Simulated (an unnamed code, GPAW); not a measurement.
# Ballistic transport through an In chain with CO on top of one atom, from relaxation to T(E), part 2 of 3

Wanted: T(E) of an In chain with CO on top of one atom at a relaxed geometry in two programs, beside the unrelaxed structure.

GPAW 26.7.0 and the unnamed code; unnamed-code plane waves; relaxation of the junction with the lead ends held (the session's first sound run).

So far. Step 2 (Relaxing the atoms): The relaxation lowered the energy of the cell by 0.951 eV.

## 3. Plane waves, PBE

Plane waves give the reference curve, free of the bias of atom-centred orbitals.

This step: unnamed-code plane waves; Landauer transmission by layers, zero bias (unnamed code).

Input file input.yaml:

```yaml
crystal:
  lattice:
    - [9.0, 0.0, 0.0]
    - [0.0, 9.0, 0.0]
    - [0.0, 0.0, 38.35]
  atoms:
    - { symbol: In, position: [0.5, 0.5, 0.0384615385] }
    - { symbol: In, position: [0.5, 0.5, 0.1153846154] }
    - { symbol: In, position: [0.5, 0.5, 0.1923076923] }
    - { symbol: In, position: [0.5, 0.5, 0.2692307692] }
    - { symbol: In, position: [0.416152277, 0.4235217041, 0.3456127211] }
    - { symbol: In, position: [0.4807733651, 0.5033799437, 0.4250086038] }
    - { symbol: In, position: [0.4522667736, 0.3857935864, 0.4999907468] }
    - { symbol: C, position: [0.68382113, 0.513313651, 0.4999765492] }
    - { symbol: O, position: [0.8012544662, 0.5656237337, 0.4999445937] }
    - { symbol: In, position: [0.4807291617, 0.5032120165, 0.5749839] }
    - { symbol: In, position: [0.416403544, 0.4232660097, 0.6543910475] }
    - { symbol: In, position: [0.5, 0.5, 0.7307692308] }
    - { symbol: In, position: [0.5, 0.5, 0.8076923077] }
    - { symbol: In, position: [0.5, 0.5, 0.8846153846] }
    - { symbol: In, position: [0.5, 0.5, 0.9615384615] }
kpoints:
  mp_grid: { grid: [1, 1, 2] }
hamiltonian:
  xc: pbe
scf:
  occupations: { method: fermi_dirac, width: 0.1 }
output:
  transmission:
    leads: [[0, 1]]
    e_range: [-2, 2]
    de: 0.025
    kmesh: [1, 1]
    reduced_basis: true
  write_potential: true
  write_density: true
  volumetric_format: npy
```

Launch:

```bash
$ dft run input.yaml --threads 4 --pin off --max-ram 8192MiB --backend cpu --events-out ev --progress --plain --runs-dir out
```

Numbers of over 12 decimals in the logs are rounded to 6 here.

Output:

```text
[...]
Crystal: 15 atoms, lattice volume = 3106.350 Å³
Basis set: ecut = 420 eV, 60645 PW (Γ)
Bands: 108, of which v1, the nominal top of the filled ones, is band 90 counted from 1 (89 counted from 0)
Symmetry: 1 space group operations
[...]
k-points: 2
[...]
SCF iter   1: F=—  HF=-73574.176384 eV  |F-HF|=—  |Δ(HF+E_count)|=         —  Δρ=1.81e-3  dr2=9.36e-1  ethr=1.77e-3  ⟨swp⟩=6.0  Hψ=891  notcnv=0
[...]
SCF iter   9: F=-73574.111485 eV  HF=-73574.111485 eV  |F-HF|=4.13e-8  |Δ(HF+E_count)|=   1.20e-7  Δρ=1.22e-6  dr2=8.89e-8  ethr=5.59e-11  ⟨swp⟩=5.0  Hψ=623  notcnv=0
SCF 1 converged in 9 iterations: F = -73574.111485 eV  dr2 = 8.89e-8
[...]
transmission: 48 of 288 steps passed
transmission: 96 of 288 steps passed
[...]
transmission: 288 of 288 steps passed
WARN: The output density's exchange-correlation potential varies sharply where the density is thin. Do not read a vacuum level from v_tot or v_xc, or from such a field of the output density. On a cell that repeats whose density bears no net charge and no dipole along the vacuum's axis use v_es (v_loc + v_h of the components); under efield.dipole_correction with no amplitude use v_es + v_field, which holds any externa [...]
SCF converged after 9 iterations
Free energy (F): -73574.111485 eV
[...]
Internal energy: -73573.270330 eV  (E = F + TS)
E sigma→0 (E₀):  -73573.690908 eV
Entropy (-TS):   -0.841155 eV (-56.077 meV/atom)
Fermi energy:    -1.815605 eV
[...]
--- Band table (eV) ---
  k-point 0: bands = [... 86 lower, -1.9595, -1.9401, -1.9122, -1.8664, -1.7454, -1.6842, -1.5455, -1.5271, ... 14 higher]
  k-point 1: bands = [... 86 lower, -1.9621, -1.9269, -1.8995, -1.8426, -1.7384, -1.7161, -1.5004, -1.4629, ... 14 higher]
--- Transmission ---
  basis      : 717 plane waves across, 48 finite elements along
  points     : 1, standing for a mesh of 1 x 1
  filling    : by the input's occupations and mesh, since the crystals that have channels conduct as metals do. If one of these is a semiconductor, that mesh has misplaced its level
  energies   : 161 from -2.000000 to 2.000000 eV about the Fermi level, 0.025000 eV apart; the leads are filled to 0.000000 eV, and channels, transmission and decay are at 0.000000 eV
  crystal 0  : In1, at the sites [0, 1], period 2.9500 Å, over 23.60 Å; its Hamiltonian steps by up to 24.8 meV
    offset         : up to 0.0000 Å between an atom of the period and one for which it stands
    filled         : 24.1 meV over the level at which it is neutral
    channels       : 3.000000e0 a spin
    conductance    : 2.8679e14 S/m² at 300 K; may be off by some 0.0 % by where its bands' edges are placed, 0.1 % from the distance to neutral
  junction   : crystal 0 to crystal 0, 2.95 to 38.35 Å
    transmission   : 9.679268e-1 a spin
    error estimate : 4.239625e-4 a spin from the reduction of the transverse basis, at the most 1.273325e-3 at -0.075000 eV
    conductance    : 9.1621e13 S/m² at 300 K (9.1633e13 on every other energy)
    error estimate : 0.0 % from the energy spacing and 0.0 % from band edges of the leads and from resonances (wavevectors taken as independent; lower de), 0.1 % from the reduction of the transverse basis, 12.3 % from the steps of its leads' Hamiltonians or their offsets (lay more layers), 6.2 % from the distance to neutral
    resistance     : 7.4282e-3 Ω µm² beyond half of each lead's own
```

Wall time 88 s (4 threads of Arm Neoverse V1, shared host); peak memory 4 GiB.

The column dr2 measures how far the density is from self-consistency, as an energy; F and HF (Harris–Foulkes) agree once it is small.

Numbers from this step:

```yaml
lead_level: 0 eV from the Fermi level
transmission_at_the_fermi_level_one_spin: 0.9679
open_channels_of_the_lead_at_the_fermi_level_one_spin: 3
step_of_the_potential_along_the_lead: 24.8 meV
offset_of_the_lead: 0 Å
filling_of_the_lead_less_its_bulk_value_in_size: 24.1 meV
conductance: 0.9578 G₀
```

One spin. Transmission, zone mean against energy, zero at the Fermi level:

```csv
energy (eV),"transmission, zone mean"
-2.000,0.00181
-1.800,0
-1.600,0
-1.400,0
-1.200,0.129
-1.000,0.298
-0.800,0.546
-0.600,0.983
-0.575,0.999
-0.400,0.737
-0.250,0.995
-0.200,0.492
0.000,0.968
0.200,1.34
0.400,1.77
0.600,2.22
0.800,2.55
0.975,2.63
1.000,2.63
1.200,2.56
1.400,2.40
1.600,2.07
1.800,1.55
2.000,1.03
```

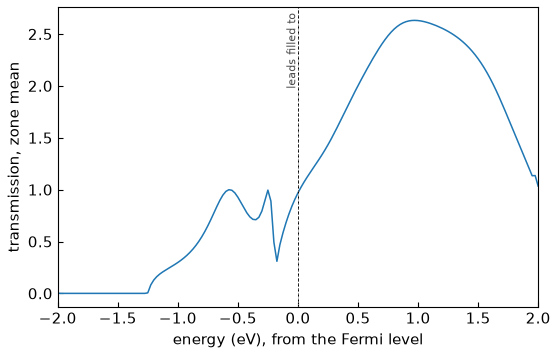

Transmission, zone mean against energy.

One spin. The open channels, zone mean by energy, zero at the Fermi level:

```csv
energy (eV),"open channels, zone mean"
-2.000,1
-1.500,0
-1.000,1
-0.500,1
0.000,3
0.500,3
1.000,3
1.500,3
2.000,3
```

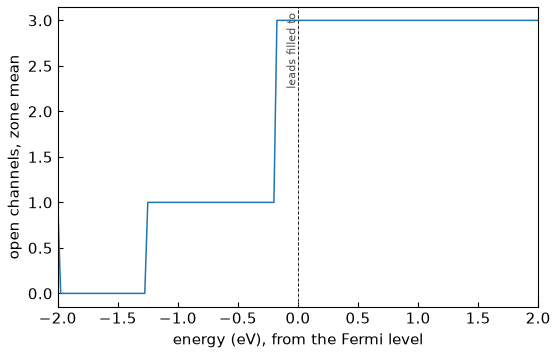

Open channels, zone mean against energy.

Crystal 0, spin -, k parallel (0, 0); distinct values, listed up to 1.5 1/Å. The Im kz of the slowest decaying states by energy, zero at the Fermi level:

```csv
energy (eV),decay 1 (Å⁻¹),decay 2 (Å⁻¹),decay 3 (Å⁻¹),decay 4 (Å⁻¹)
-2.000,0.629,0.629,1.10,1.22
-1.500,0.0376,0.540,0.540,1.04
-1.000,0.429,0.429,0.972,1.11
-0.500,0.269,0.270,0.900,1.05
0.000,0.822,0.979,1.10,1.10
0.500,0.736,0.909,1.04,1.04
1.000,0.638,0.832,0.982,0.982
1.500,0.523,0.748,0.917,0.917
2.000,0.374,0.653,0.841,0.847
```

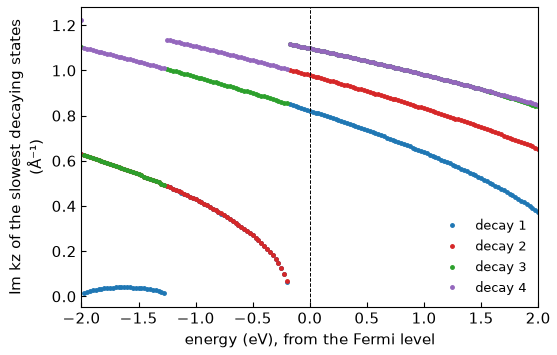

Im kz of the slowest decaying states against energy.

Crystal 0, spin -, k parallel (0, 0). Table of Re kz of states that move upwards by energy, zero at the Fermi level:

```csv
energy (eV),channel 1 (Å⁻¹),channel 2 (Å⁻¹),channel 3 (Å⁻¹)
-2.000,1.06,-,-
-1.800,-,-,-
-1.600,-,-,-
-1.400,-,-,-
-1.200,-1.04,-,-
-1.000,-1.01,-,-
-0.800,-0.989,-,-
-0.600,-0.967,-,-
-0.400,-0.946,-,-
-0.200,-0.926,-,-
0.000,-0.907,0.205,0.206
0.200,-0.888,0.298,0.299
0.400,-0.869,0.369,0.370
0.600,-0.851,0.430,0.430
0.800,-0.833,0.483,0.483
1.000,-0.815,0.532,0.532
1.200,-0.797,0.577,0.578
1.400,-0.780,0.620,0.620
1.600,-0.763,0.661,0.661
1.800,-0.746,0.700,0.700
2.000,-0.729,0.738,0.738
```

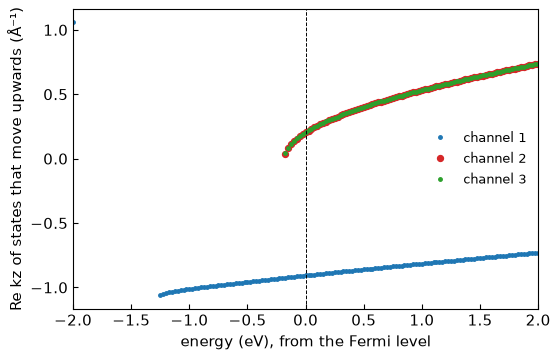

Re kz of states that move upwards against energy.

The electrostatic potential energy of an electron (with the applied field's), less the Fermi level, planar mean oscillates, so the rows of the table below give means over windows of 2.98 Å about each position, cut where the curve ends. Its maxima inside the range that stand out by 2 % of the span (Å: eV): 3.0: 3.28, 6.0: 3.27, 8.8: 3.22, 11.8: 3.15, 14.8: 3.16, 17.8: 3.27, 20.6: 3.27, 23.6: 3.16, 26.6: 3.15, 29.5: 3.22, 32.4: 3.27, 35.4: 3.28. Its minima: 1.4: 1.57, 4.4: 1.56, 7.4: 1.54, 10.4: 1.47, 13.2: 1.41, 16.3: 1.43, 19.2: -0.174, 22.0: 1.42, 25.1: 1.41, 28.0: 1.47, 31.0: 1.54, 33.9: 1.56, 36.9: 1.57.

Table of electrostatic potential energy of an electron (with the applied field's), less the Fermi level, planar mean by z; means over each step:

```csv
z (Å),"electrostatic potential energy of an electron (with the applied field's), less the Fermi level, planar mean (eV)"
1.49,2.49
4.47,2.49
7.45,2.46
10.43,2.39
13.41,2.35
16.39,2.38
19.37,1.97
22.35,2.37
25.33,2.35
28.31,2.40
31.29,2.47
34.27,2.49
37.25,2.32
```

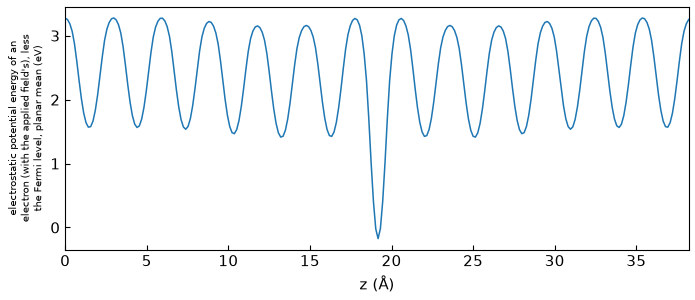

Electrostatic potential energy of an electron (with the applied field's), less the Fermi level, planar mean, plotted against z.

The valence density, planar mean oscillates, so the rows of the table below give means over windows of 2.98 Å about each position, cut where the curve ends. Its maxima inside the range that stand out by 2 % of the span (Å: e/Å³): 1.4: 0.143, 4.4: 0.144, 7.4: 0.144, 10.4: 0.143, 13.2: 0.143, 16.3: 0.143, 19.2: 0.267, 22.0: 0.143, 25.1: 0.143, 28.0: 0.143, 31.0: 0.144, 33.9: 0.144, 36.9: 0.143. Its minima: 3.0: 0.0117, 5.8: 0.0119, 8.8: 0.0119, 11.8: 0.0119, 14.8: 0.0106, 17.6: 0.0139, 20.7: 0.0139, 23.6: 0.0106, 26.6: 0.0119, 29.5: 0.0119, 32.5: 0.0119, 35.4: 0.0117.

The valence density, planar mean by z; means over each step:

```csv
z (Å),"valence density, planar mean (e/Å³)"
1.49,0.0540
4.47,0.0540
7.45,0.0540
10.43,0.0540
13.41,0.0537
16.39,0.0540
19.37,0.0960
22.35,0.0535
25.33,0.0539
28.31,0.0540
31.29,0.0541
34.27,0.0540
37.25,0.0630
```

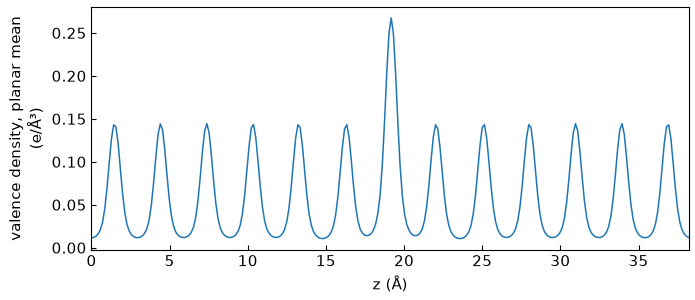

Valence density, planar mean, plotted against z.

The largest of the program's own error estimates on the conductance is 12 %. T at the Fermi level is 0.968 of 3 open channels a spin.

## 4. GPAW, dzp

Localised orbitals split the wire into layers that couple to their neighbours alone, which is what the Green's function method needs; double zeta with polarisation is the usual level for numbers.

This step: GPAW LCAO, PAW setups; Landauer transmission from Green's functions with principal layers (ASE), zero bias (GPAW 26.7.0).

Input file run.py:

```python
import json
import numpy as np
from ase import Atoms
from ase.transport.calculators import TransportCalculator
from gpaw import GPAW, FermiDirac
from gpaw.lcao.tools import get_lcao_hamiltonian
from scipy.linalg import eigh

# The junction with lead layers at both ends, along the third cell vector
device = Atoms(
    ['In', 'In', 'In', 'In', 'In', 'In', 'In', 'C', 'O', 'In', 'In', 'In', 'In', 'In', 'In'],
    positions=[
        [4.50000, 4.50000, 1.47500],
        [4.50000, 4.50000, 4.42500],
        [4.50000, 4.50000, 7.37500],
        [4.50000, 4.50000, 10.32500],
        [3.74537, 3.81170, 13.25425],
        [4.32696, 4.53042, 16.29908],
        [4.07040, 3.47214, 19.17465],
        [6.15439, 4.61982, 19.17410],
        [7.21129, 5.09061, 19.17288],
        [4.32656, 4.52891, 22.05063],
        [3.74763, 3.80939, 25.09590],
        [4.50000, 4.50000, 28.02500],
        [4.50000, 4.50000, 30.97500],
        [4.50000, 4.50000, 33.92500],
        [4.50000, 4.50000, 36.87500]],
    cell=[[9.0, 0.0, 0.0], [0.0, 9.0, 0.0], [0.0, 0.0, 38.35]],
    pbc=True)

# One principal layer of the lead: the first 3 atoms of the device
lead = Atoms(
    ['In', 'In', 'In'],
    positions=[
        [4.50000, 4.50000, 1.47500],
        [4.50000, 4.50000, 4.42500],
        [4.50000, 4.50000, 7.37500]],
    cell=[[9.0, 0.0, 0.0], [0.0, 9.0, 0.0], [0.0, 0.0, 8.85]],
    pbc=True)

settings = dict(mode='lcao', basis='dzp', xc='PBE', h=0.18,
                occupations=FermiDirac(0.1), maxiter=250,
                mixer=dict(beta=0.1, nmaxold=8, weight=100.0),
                convergence=dict(density=0.0001))
energies = np.arange(-2, 2 + 1e-9, 0.025)
eta = 0.0001
n1, n2 = 1, 1
# k and -k transmit alike, so half of the mesh across the current serves
mesh = [(i, j) for i in range(n1) for j in range(n2) if (i, j) <= (-i % n1, -j % n2)]
weights = np.array([1 if (i, j) == (-i % n1, -j % n2) else 2 for i, j in mesh]) / (n1 * n2)

# [... helper functions left out ...]
fermi_lead = ground_state(lead, (1, 1, 13), 'lead.txt')
fermi_device = ground_state(device, (1, 1, 2), 'device.txt')
# [... loop over the mesh left out, but for ...]
        # Shift the lead onto the potential of the device's first layer
        shift = ((H[:, 0, 0] - H0[:, 0, 0]) / S0[0, 0]).real.mean()
# [...]
kT = 8.617333e-5 * 300
bias = [0.1, 0.2, 0.5, 1.0, 1.5, 2.0]
# [... integrals and printing left out ...]
```

Launch:

```bash
$ OMP_NUM_THREADS=1 OPENBLAS_NUM_THREADS=1 python run.py
```

Output:

```text
basis functions: device 325, principal layer 69
Fermi level: lead -2.2014 eV, device -2.0888 eV; lead shifted by -0.0056 eV
largest coupling past the next layer 1.88e-06 eV, largest misfit of the first layer 0.027 eV
  E-E_F (eV)   T (one spin)  [channel counts left out]
    -2.000    1.0313e-02
    -1.975    4.7455e-04
    -1.950    1.0540e-08
    -1.925    3.0534e-09
    -1.900    1.4232e-09
    -1.875    8.2313e-10
    -1.850    5.4258e-10
    -1.825    3.9185e-10
    -1.800    3.0339e-10
    -1.775    2.4853e-10
    -1.750    2.1356e-10
    -1.725    1.9140e-10
    -1.700    1.7819e-10
    -1.675    1.7189e-10
    -1.650    1.7149e-10
    -1.625    1.7682e-10
[...]
1.825    1.7663e+00
     1.850    1.7113e+00
     1.875    1.6589e+00
     1.900    1.6095e+00
     1.925    1.5637e+00
     1.950    1.5216e+00
     1.975    1.4830e+00
     2.000    1.4477e+00
conductance at 300 K: 0.96119 G0 a cell; thermopower -18.9 uV/K
current from the zero-bias T(E) at 0.1 V: 7.4101 uA
current from the zero-bias T(E) at 0.2 V: 14.618 uA
current from the zero-bias T(E) at 0.5 V: 36.901 uA
current from the zero-bias T(E) at 1.0 V: 85.464 uA
current from the zero-bias T(E) at 1.5 V: 145.52 uA
current from the zero-bias T(E) at 2.0 V: 204.2 uA
```

Numbers from this step:

* conductance: 0.9612 G₀
* largest coupling past the next principal layer: 1.88e-6 eV
* largest misfit of the first principal layer: 0.02673 eV
* shift that aligns the lead: -0.005612 eV
* basis functions of the junction: 325
* basis functions of a principal layer: 69
* transmission at the Fermi level (one spin): 0.9756

One spin. Table of transmission, zone mean by energy, zero at the Fermi level:

```csv
energy (eV),"transmission, zone mean"
-2.0000,0.0103
-1.7500,2.1e-10
-1.5000,3.4e-10
-1.2500,0.0786
-1.0000,0.302
-0.7500,0.659
-0.5750,0.998
-0.5000,0.926
-0.2500,0.992
0.0000,0.976
0.2500,1.43
0.5000,1.98
0.7500,2.46
1.0000,2.64
1.2500,2.58
1.5000,2.38
1.7500,1.94
2.0000,1.45
```

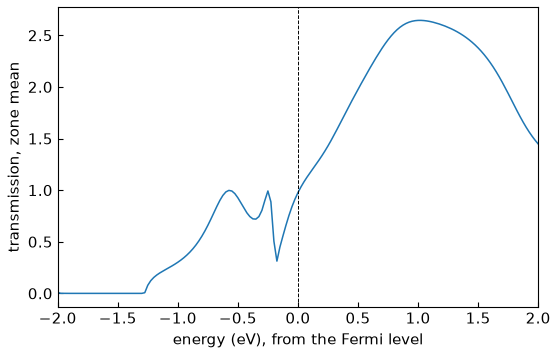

Transmission, zone mean against energy.

Not self-consistent under bias; the bias window is split evenly. The current through one cell, from the zero-bias transmission by bias:

```csv
bias (V),"current through one cell, from the zero-bias transmission (μA)"
0.100,7.41
0.200,14.6
0.500,36.9
1.000,85.5
1.500,146
2.000,204
```

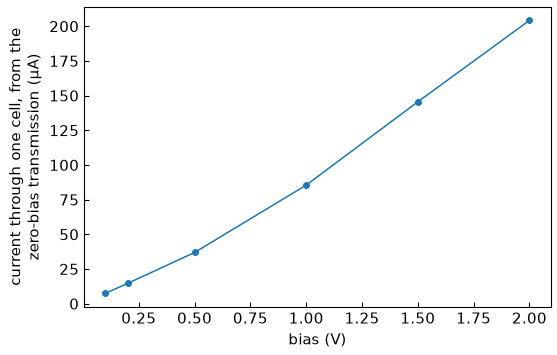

Current through one cell, from the zero-bias transmission, plotted against bias.

Table of transmission of the three most open eigenchannels by energy, zero at the Fermi level:

```csv
energy (eV),channel 1,channel 2,channel 3
-2.000,0.0103,0,0
-1.800,3.0e-10,0,0
-1.600,1.9e-10,0,0
-1.400,1.3e-9,0,0
-1.200,0.154,0,0
-1.000,0.302,0,0
-0.800,0.553,0,0
-0.600,0.983,0,0
-0.400,0.744,0,0
-0.200,0.505,3.4e-9,1.9e-10
0.000,0.631,0.336,0.00801
0.200,0.761,0.519,0.0546
0.400,0.916,0.586,0.255
0.600,0.941,0.714,0.528
0.800,0.910,0.898,0.718
1.000,0.991,0.881,0.773
1.200,0.996,0.906,0.698
1.400,0.981,0.898,0.600
1.600,0.948,0.827,0.461
1.800,0.919,0.694,0.210
2.000,0.878,0.556,0.0142
```

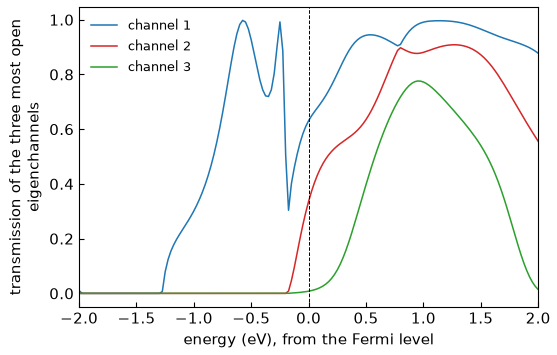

Transmission of the three most open eigenchannels against energy.

At the Fermi level T is 0.976 against 0.968 in plane waves. Couplings past the next layer reach 1.9e-6 eV, small enough to drop; the matrix elements of the cell's first layer differ from the bulk lead's by up to 0.027 eV. That layer keeps its own values in the calculation, and only beyond it is the lead taken as perfect. The Fermi levels of lead and junction count from different zeros of potential, one for each periodic cell; with both set to zero, the small remaining shift is what aligns them. By hand: G = 0.9612 × 77.48 μS = 74.5 μS, a resistance of 13.4 kΩ; at 0.1 V a linear junction would pass 7.45 μA, and the integral over the bias window gives 7.41 μA.

## 5. GPAW, szp: basis = "szp(dzp)"

The second zeta is dropped, the polarisation orbitals stay.

Changes to run.py since step 4:

```diff
@@ -40,3 +40,3 @@
 
-settings = dict(mode='lcao', basis='dzp', xc='PBE', h=0.18,
+settings = dict(mode='lcao', basis='szp(dzp)', xc='PBE', h=0.18,
                 occupations=FermiDirac(0.1), maxiter=250,
```

Output:

```text
basis functions: device 200, principal layer 42
Fermi level: lead -2.3504 eV, device -2.2352 eV; lead shifted by -0.0054 eV
largest coupling past the next layer 1.86e-06 eV, largest misfit of the first layer 0.029 eV
  E-E_F (eV)   T (one spin)  channels
    -2.000    6.7850e-10    0.0000
    -1.975    4.2540e-10    0.0000
    -1.950    2.9173e-10    0.0000
[...]
1.975    1.5496e+00    3.0000
     2.000    1.5244e+00    3.0000
conductance at 300 K: 0.94047 G0 a cell; thermopower -19.68 uV/K
current from the zero-bias T(E) at 0.1 V: 7.2499 uA
current from the zero-bias T(E) at 0.2 V: 14.3 uA
current from the zero-bias T(E) at 0.5 V: 36.408 uA
current from the zero-bias T(E) at 1.0 V: 86.774 uA
current from the zero-bias T(E) at 1.5 V: 149.99 uA
current from the zero-bias T(E) at 2.0 V: 211.04 uA
```

This step gave:

```
conductance                                    : 0.9405 G₀
largest coupling past the next principal layer : 1.86e-6 eV
largest misfit of the first principal layer    : 0.02947 eV
shift that aligns the lead                     : -0.005436 eV
basis functions of the junction                : 200
basis functions of a principal layer           : 42
transmission at the Fermi level (one spin)     : 0.9549
```

The conductance, 0.940 G₀, lies 2.2 % below that of the dzp run.

[end of part 2 of 3]

[Logs are printed without paths, hosts, clocks, repeated set-up lines and the standing remarks that a program may print on its own settings, such as how far it seeks lower states.]

[Hosts, paths, dates, database ids (printed as entryN), source tags and the programs' standing remarks are cut or masked in the printed files.]
